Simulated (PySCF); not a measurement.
```xyz
17
charge 0, multiplicity 1
F     0.5896   -2.0739   -0.4184
C    -0.4662   -1.4794    0.2435
C    -0.5324    0.0037   -0.0583
Si   -2.2018    0.7261    0.5234
C     0.6399    0.7591    0.5732
Si    2.3758    0.1827    0.0207
H    -1.3649   -2.0072   -0.0924
H    -0.3054   -1.6672    1.3098
H    -0.4582    0.1086   -1.1465
H    -2.2403    2.1418    0.1610
H    -3.3012    0.0051   -0.1202
H    -2.3027    0.5774    1.9764
H     0.5641    0.6913    1.6614
H     0.5345    1.8182    0.3277
H     3.3043    1.2674    0.3640
H     2.7825   -1.0212    0.7402
H     2.3755   -0.0205   -1.4261
```

What structure does this define?

The molecule is C3H11FSi2. Its SMILES string is `FC[C@@H]([SiH3])C[SiH3]`. It has no ring. Among its groups: C–F bond, Si–H bond. This geometry has C1 symmetry. Coordination: 3 C tetrahedral; 2 Si tetrahedral.

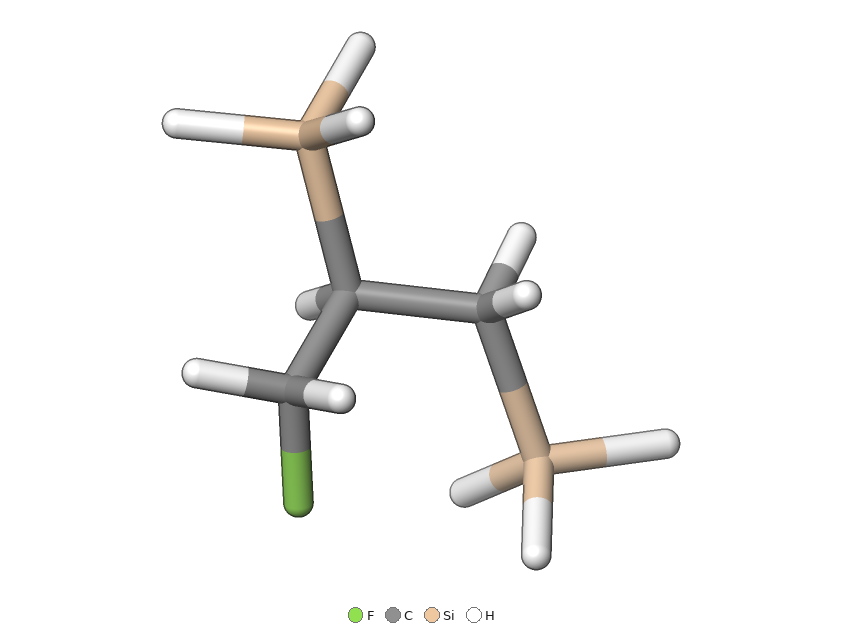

(Drawn from a calculation with PySCF.)

Time and hardware: the TDDFT B3LYP/def2-SVPD run behind this (17 atoms in its input) needed 70 s on one thread of Intel Xeon at 2.7 GHz, with a peak memory of 0.85 GiB. The host was shared with other jobs, which can slow a run.
